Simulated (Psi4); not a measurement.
## Single-point calculation, with input and output: ZnBH3O

The run: single-point calculation of ZnBH3O. Method and program: TPSSh/cc-pVTZ, RKS (Psi4 1.11).

The geometry comes from this level: PBE0-D4/def2-TZVP.

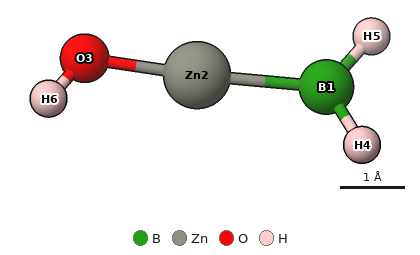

The structure (ball-and-stick view, seen at a tilt; atoms are numbered from 1 in the order of the input). Sticks mark near contacts.

## Input file (bh3ozn.inp)
```
memory 1600 mb

molecule {
  0 1
  B     -1.105600     0.409400    -0.906500
  Zn     0.421100    -0.026500     0.368400
  O      1.765400    -0.289800     1.510000
  H     -1.663900    -0.437200    -1.543000
  H     -1.498500     1.529200    -1.064800
  H      2.081400    -1.185100     1.636000
  symmetry c1
}

set {
  basis cc-pVTZ
  scf_type df
  level_shift 0.5
}

e, wfn = energy("tpssh", return_wfn=True)
print_variables()
```

Launch command:
```bash
psi4 -n 1 bh3ozn.inp bh3ozn.out
```

## What the program printed
```
Psi4 1.11 release

   => Loading Basis Set <=

    Name: CC-PVTZ
    Role: ORBITAL
    Keyword: BASIS

         ---------------------------------------------------------
                                   SCF
                              RKS Reference
                        1 Threads,   1525 MiB Core
         ---------------------------------------------------------

  ==> Geometry <==

    Molecular point group: c1
    Full point group: C1

    Geometry (in Angstrom), charge = 0, multiplicity = 1:

       Center              X                  Y                   Z               Mass
    ------------   -----------------  -----------------  -----------------  -----------------
         B           -1.551513659966     0.429793060000    -1.297578270154    11.009305360000
         ZN          -0.024813659966    -0.006106940000    -0.022678270154    63.929142010000
         O            1.319486340034    -0.269406940000     1.118921729846    15.994914619570
         H           -2.109813659966    -0.416806940000    -1.934078270154     1.007825032230
         H           -1.944413659966     1.549593060000    -1.455878270154     1.007825032230
         H            1.635486340034    -1.164706940000     1.244921729846     1.007825032230

  Running in c1 symmetry.

  Rotational constants: A =      6.13414  B =      0.14551  C =      0.14213 [cm^-1]
  Rotational constants: A = 183896.76859  B =   4362.17352  C =   4261.09767 [MHz]
  Nuclear repulsion =  145.275220650262696

  Charge       = 0
  Multiplicity = 1
  Electrons    = 46
  Nalpha       = 23
  Nbeta        = 23

  ==> Algorithm <==

  SCF Algorithm Type is DF.
  DIIS enabled.
  MOM disabled.
  Fractional occupation disabled.
  Guess Type is SAD.
  Energy threshold   = 1.00e-06
  Density threshold  = 1.00e-06
  Integral threshold = 1.00e-12

  ==> Primary Basis <==

  Basis Set: CC-PVTZ
    Blend: CC-PVTZ
    Number of shells: 58
    Number of basis functions: 170
    Number of Cartesian functions: 199
    Spherical Harmonics?: true
    Max angular momentum: 4

  ==> DFT Potential <==

   => LibXC <=

    Version 7.1.2

   => Composite Functional: TPSSH <=

    TPSSh Hyb-GGA Exchange-Correlation Functional

    Deriv               =              1
    GGA                 =           TRUE
    Meta                =           TRUE

    Exchange Hybrid     =           TRUE
    MP2 Hybrid          =          FALSE

   => Exchange Functionals <=

    0.9000   Tao, Perdew, Staroverov & Scuseria

   => Exact (HF) Exchange <=

    0.1000               HF

   => Correlation Functionals <=

    1.0000   Tao, Perdew, Staroverov & Scuseria

   => LibXC Density Thresholds  <==

    XC_HYB_MGGA_XC_TPSSH:  1.00E-15

   => Molecular Quadrature <=

    Radial Scheme          =       TREUTLER
    Pruning Scheme         =           NONE
    Nuclear Scheme         =       TREUTLER

    Blocking Scheme        =         OCTREE
    BS radius alpha        =              1
    Pruning alpha          =              1
    Radial Points          =             75
    Spherical Points       =            302
    Total Points           =         131319
    Total Blocks           =           1046
    Max Points             =            256
    Max Functions          =            170
    Weights Tolerance      =       1.00E-15

   => Loading Basis Set <=

    Name: (CC-PVTZ AUX)
    Role: JKFIT
    Keyword: DF_BASIS_SCF

  ==> Integral Setup <==

  DFHelper Memory: AOs need 0.117 GiB; user supplied 0.117 GiB.
  SCF_SUBTYPE=INCORE selected. In-core MEM_DF algorithm will be used.
  Using in-core AOs.

  ==> MemDFJK: Density-Fitted J/K Matrices <==

    J tasked:                   Yes
    K tasked:                   Yes
    wK tasked:                   No
    Memory [MiB]:               119
    Algorithm:                 Core
    Schwarz Cutoff:           1E-12
    Mask sparsity (%):       3.8754
    Fitting Condition:        1E-10

   => Auxiliary Basis Set <=

  Basis Set: (CC-PVTZ AUX)
    Blend: CC-PVTZ-JKFIT + DEF2-UNIVERSAL-JKFIT
    Number of shells: 138
    Number of basis functions: 512
    Number of Cartesian functions: 674
    Spherical Harmonics?: true
    Max angular momentum: 6

  Cached 50.0% of DFT collocation blocks in 0.554 [GiB].

  Minimum eigenvalue in the overlap matrix is 3.3475735000E-04.
  Reciprocal condition number of the overlap matrix is 5.6736957917E-05.
    Using symmetric orthogonalization.

  ==> Pre-Iterations <==

  SCF Guess: Superposition of Atomic Densities via on-the-fly atomic UHF (no occupation information).

   -------------------------
    Irrep   Nso     Nmo
   -------------------------
     A        170     170
   -------------------------
    Total     170     170
   -------------------------

  ==> Iterations <==

                           Total Energy        Delta E     RMS |[F,P]|

   @DF-RKS iter SAD: -1878.10423686178615   -1.87810e+03   0.00000e+00
   @DF-RKS iter   1: -1878.54598802927262   -4.41751e-01   2.64258e-02 ADIIS/DIIS/SHIFT
   @DF-RKS iter   2: -1835.29003242349245    4.32560e+01   5.51785e-02 ADIIS/DIIS/SHIFT
   @DF-RKS iter   3: -1880.91727637725353   -4.56272e+01   7.54737e-03 ADIIS/DIIS
   @DF-RKS iter   4: -1881.04210946069611   -1.24833e-01   5.38493e-03 ADIIS/DIIS
   @DF-RKS iter   5: -1881.30566044866464   -2.63551e-01   1.56139e-03 ADIIS/DIIS
   @DF-RKS iter   6: -1881.32380110746817   -1.81407e-02   2.13762e-04 ADIIS/DIIS
   @DF-RKS iter   7: -1881.32433029633194   -5.29189e-04   1.07195e-04 ADIIS/DIIS
   @DF-RKS iter   8: -1881.32448795735127   -1.57661e-04   2.32820e-05 DIIS
   @DF-RKS iter   9: -1881.32449212603319   -4.16868e-06   3.42361e-06 DIIS
   @DF-RKS iter  10: -1881.32449223151912   -1.05486e-07   8.37807e-07 DIIS
  Energy and wave function converged.

  ==> Post-Iterations <==

   Electrons on quadrature grid:
      Ntotal   =   45.9999976140 ; deviation = -2.386e-06

    Orbital Energies [Eh]
    ---------------------

    Doubly Occupied:

       1A   -347.002472     2A    -42.033911     3A    -36.984381
       4A    -36.983949     5A    -36.981224     6A    -19.016341
       7A     -6.720782     8A     -4.778351     9A     -3.166543
      10A     -3.166251    11A     -3.160521    12A     -0.918613
      13A     -0.507818    14A     -0.477203    15A     -0.461271
      16A     -0.460192    17A     -0.460094    18A     -0.459421
      19A     -0.395527    20A     -0.338824    21A     -0.297133
      22A     -0.260733    23A     -0.260207

    Virtual:

      24A     -0.106892    25A     -0.017626    26A     -0.005046
      27A      0.028269    28A      0.058422    29A      0.100318
      30A      0.114202    31A      0.132016    32A      0.135724
      33A      0.149525    34A      0.174727    35A      0.203054
      36A      0.218567    37A      0.234897    38A      0.347814
      39A      0.370586    40A      0.395409    41A      0.426469
      42A      0.430025    43A      0.431138    44A      0.462684
      45A      0.496866    46A      0.544043    47A      0.574809
      48A      0.608756    49A      0.647966    50A      0.657765
      51A      0.669107    52A      0.705436    53A      0.739894
      54A      0.746221    55A      0.755953    56A      0.840250
      57A      0.869973    58A      0.899750    59A      0.907789
      60A      0.946843    61A      0.979879    62A      0.991024
      63A      1.061469    64A      1.140475    65A      1.174267
      66A      1.247890    67A      1.320735    68A      1.348995
      69A      1.380719    70A      1.440435    71A      1.456527
      72A      1.606165    73A      1.639352    74A      1.769729
      75A      1.797996    76A      1.817182    77A      1.826537
      78A      1.861356    79A      1.927779    80A      1.935688
      81A      2.004485    82A      2.011828    83A      2.013013
      84A      2.038618    85A      2.049473    86A      2.127001
      87A      2.171815    88A      2.281004    89A      2.562355
      90A      2.578034    91A      2.588414    92A      2.645367
      93A      2.748038    94A      2.840085    95A      2.884101
      96A      2.956838    97A      3.135918    98A      3.277218
      99A      3.353461   100A      3.357280   101A      3.463935
     102A      3.542299   103A      3.579915   104A      3.696228
     105A      3.734200   106A      3.754302   107A      3.780717
     108A      3.845202   109A      3.937205   110A      3.947901
     111A      3.963212   112A      3.964369   113A      3.981400
     114A      3.986709   115A      4.029174   116A      4.080318
     117A      4.094013   118A      4.120198   119A      4.126702
     120A      4.178882   121A      4.223434   122A      4.273829
     123A      4.318046   124A      4.331830   125A      4.366776
     126A      4.456742   127A      4.489582   128A      4.523746
     129A      4.566407   130A      4.781595   131A      4.787004
     132A      4.833746   133A      4.987228   134A      5.060658
     135A      5.065625   136A      5.245182   137A      5.300846
     138A      5.503186   139A      5.605809   140A      6.396121
     141A      6.464554   142A      6.486471   143A      6.618316
     144A      6.750171   145A      6.766127   146A      7.075783
     147A      7.234876   148A      7.956726   149A      9.990092
     150A     10.024557   151A     10.172815   152A     10.324822
     153A     10.695820   154A     11.166128   155A     15.255622
     156A     15.255656   157A     15.264967   158A     15.268009
     159A     15.310032   160A     15.332810   161A     15.475560
     162A     16.055549   163A     16.055582   164A     16.059672
     165A     16.059679   166A     16.061890   167A     16.062127
     168A     16.065633   169A     16.068514   170A     16.078901

    Final Occupation by Irrep:
              A
    DOCC [    23 ]
    NA   [    23 ]
    NB   [    23 ]

  @DF-RKS Final Energy: -1881.32449223151912

   => Energetics <=

    Nuclear Repulsion Energy =            145.2752206502626962
    One-Electron Energy =               -2910.5964798212717142
    Two-Electron Energy =                 960.6243666650334490
    DFT Exchange-Correlation Energy =     -76.6275997255437176
    Empirical Dispersion Energy =           0.0000000000000000
    VV10 Nonlocal Energy =                  0.0000000000000000
    Total Energy =                      -1881.3244922315191161

Computation Completed

Properties will be evaluated at   0.000000,   0.000000,   0.000000 [a0]

Properties computed using the SCF density matrix

 Multipole Moments:

 ------------------------------------------------------------------------------------
     Multipole            Electronic (a.u.)      Nuclear  (a.u.)        Total (a.u.)
 ------------------------------------------------------------------------------------

 L = 1.  Multiply by 2.5417464519 to convert [e a0] to [Debye]
 Dipole X            :          0.3868493           -0.6894257           -0.3025763
 Dipole Y            :          0.0013575           -0.4184217           -0.4170643
 Dipole Z            :          0.3460794           -0.6838927           -0.3378132
 Magnitude           :                                                    0.6161273

 ------------------------------------------------------------------------------------

	total time  =         43 seconds =       0.72 minutes

  Variable Map:
  ----------------------------------------------------------------------------
  "CURRENT ENERGY"              =>   -1881.324492231519
  "CURRENT REFERENCE ENERGY"    =>   -1881.324492231519
  "DD SOLVATION ENERGY"         =>       0.000000000000
  "DFT FUNCTIONAL TOTAL ENERGY" =>   -1881.324492231519
  "DFT TOTAL ENERGY"            =>   -1881.324492231519
  "DFT VV10 ENERGY"             =>       0.000000000000
  "DFT XC ENERGY"               =>     -76.627599725544
  "GRID ELECTRONS ALPHA"        =>      22.999998807009
  "GRID ELECTRONS BETA"         =>      22.999998807009
  "GRID ELECTRONS TOTAL"        =>      45.999997614018
  "NUCLEAR REPULSION ENERGY"    =>     145.275220650263
  "ONE-ELECTRON ENERGY"         =>   -2910.596479821272
  "PCM POLARIZATION ENERGY"     =>       0.000000000000
  "PE ENERGY"                   =>       0.000000000000
  "SCF ITERATION ENERGY"        =>   -1881.324492231519
  "SCF ITERATIONS"              =>      10.000000000000
  "SCF TOTAL ENERGY"            =>   -1881.324492231519
  "TWO-ELECTRON ENERGY"         =>     960.624366665033
  "XC GRID RADIAL POINTS"       =>      75.000000000000
  "XC GRID SPHERICAL POINTS"    =>     302.000000000000
  "XC GRID TOTAL POINTS"        =>  131319.000000000000

  Array Variable Map:
  ----------------------------------------------------------------------------
  "CURRENT DIPOLE"              =>      -0.302576337534 ... -0.337813245998 1 by 3
  "SCF DIPOLE"                  =>      -0.302576337534 ... -0.337813245998 1 by 3
  "SCF TOTAL ENERGIES"          =>   -1878.104236861786 ... -1881.324492231519 1 by 11

    Psi4 run time: 0:00:43.29
```

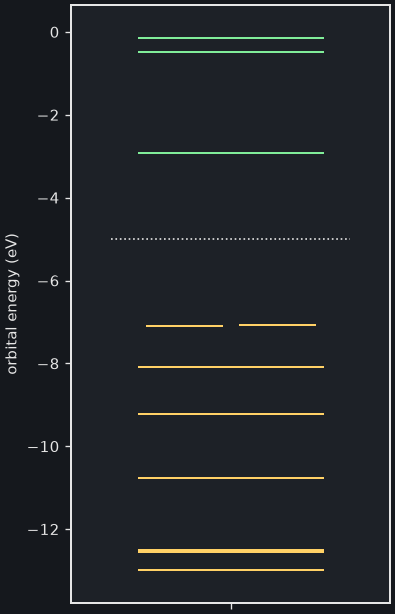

Orbital energies near the frontier; the dotted line parts filled from empty levels, and levels within 0.02 eV of each other stand side by side. Highest filled −7.08 eV, lowest empty −2.91 eV, 4.17 eV apart.

## Summary

```csv
quantity,value
outcome,converged
total energy,−1881.324492 hartree
basis functions,170
HOMO,−7.08 eV
LUMO,−2.91 eV
dipole moment,1.57 D
hardware,"1 thread of Intel Xeon @ 2.90GHz (Ice Lake), 64 GiB of memory available, shared host"
wall time,45 s
peak memory,1.4 GiB
```
